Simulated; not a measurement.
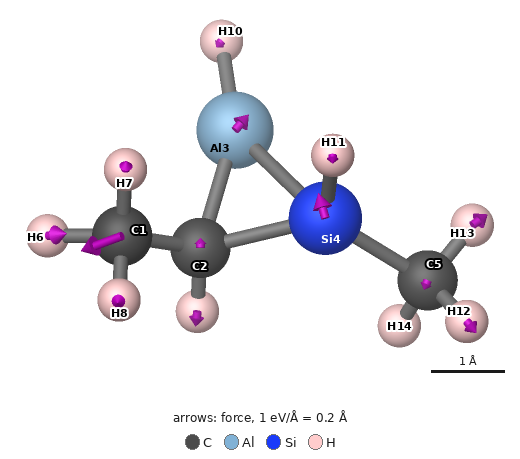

Starting geometry of C3H9AlSi (coarse preliminary run) with the computed forces as purple arrows. Style: ball-and-stick. Shown from a free direction.

The start comes from a force field.

Method: RKS PBE-D4/def2-SVP. Set-up: force threshold 0.03 eV/Å; at most 200 steps.

Q: Is this structure relaxed? If not, where do the atoms go?

A: It isn't relaxed: the largest force vector, on a C atom, is 3.51 eV/Å. The final displacements have little in common with the starting forces (cosine between the two patterns 0.06). The energy falls by 101.5 kJ/mol in 14 accepted moves (15 points after the start). The largest force component goes from 2.9 to 0.0093 eV/Å. The line search rejected the trial step at point 13 of the run, counted from 0. The atom that moves furthest after the best rigid fit is an H atom (0.86 Å). Largest moves by element: H 0.86 Å, Si 0.60 Å, Al 0.43 Å, C 0.41 Å. Near-neighbour distances that change, for instance: C–H 1.185 → 1.111 Å, C–Si 1.827 → 1.898 Å, C–H 1.079 → 1.130 Å, C–H 1.067 → 1.109 Å. Among the angles between lasting bonds that change: Al–Si–C 111.5° → 138.8°, C–C–Al 114.3° → 139.8°, Al–C–H 114.7° → 93.3°. Cost: 27 s on 4 threads of Arm Neoverse V1 (shared host).
